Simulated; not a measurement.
# Electron transmission: Nb chain with two Al atoms in line

The transmission of a Nb chain with two Al atoms in line, at zero bias (PBE). The grey steps count the channels that the perfect lead has open at each energy, the most that could pass. The atoms stand where they were built, without relaxation. Both spins are treated alike.

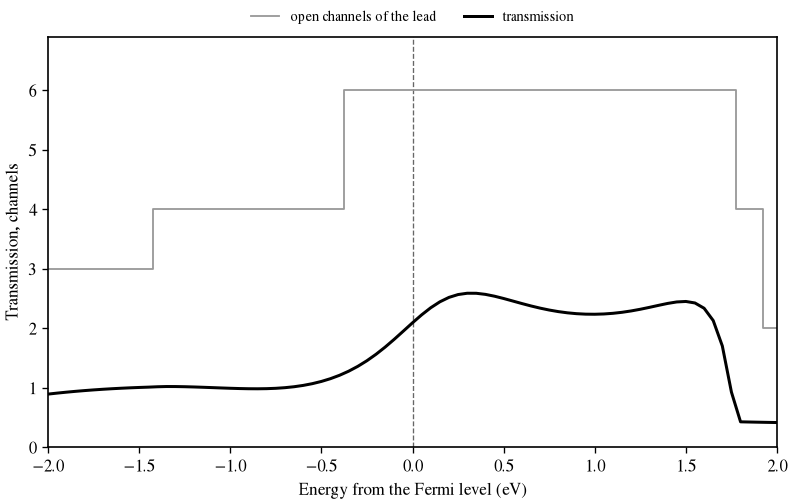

At the Fermi level the lead offers six channels for each spin, of which 2.09 get through. That makes a conductance of 2.09 G₀ (G₀ = 2e²/h). The leads are straight, evenly spaced chains, which a free chain of such atoms needn't be.

Values given without a source come from calculations.

Measured cost: 36 min on 2 threads of Arm Neoverse V1, shared host (SCF and transmission, PBE, Nb7Al, 16 atoms, k-mesh 1×1×2, cutoff 420 eV).
